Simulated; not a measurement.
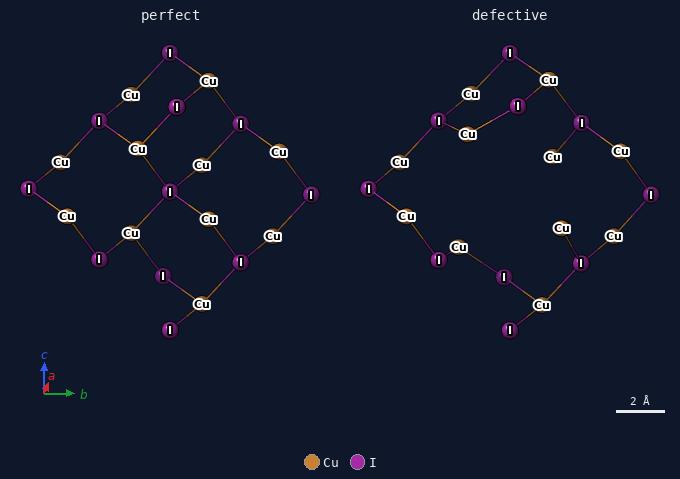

Left: perfect CuI. Right: the same region with one point defect, after relaxing the atoms in a supercell of 64 sites. The picture is a ball-and-stick view of the atoms within 6.0 Å of one point, in a slice 5.0 Å thick across the line of sight, seen from a free direction.

Theory: DFT, PBEsol, PAW, plane waves. Settings: plane-wave cutoff 420 eV; k-point mesh 1 × 1 × 1; mesh shifted by (0.25, 0.25, 0.25); collinear spin. Fermi-Dirac smearing of 0.01 eV. A uniform background neutralises the charged cell. The axes drawn are those of the host's conventional cell.

Which defect is it?

Answer. An iodine atom is taken out (a vacancy).

The charge state of the cell is +1.

How does the lattice respond?

Answer. Around the empty I site the host had 4 Cu at 2.57 Å; after relaxation the nearest atoms are 4 Cu at 3.42 to 3.43 Å. Of the host's atoms, a copper atom moves furthest from its site, by 0.85 Å. The cell ends without a net magnetic moment.

Limits of the set-up: the cell is charged, on a uniform background, and energies carry no finite-size correction.

Timing: the PBEsol relaxation behind this (63 atoms in its input) took 13 s of wall time on one NVIDIA GB200 GPU, with 8 threads of Arm Neoverse V2. The machine was shared, so the time is rough. The program was a development build.
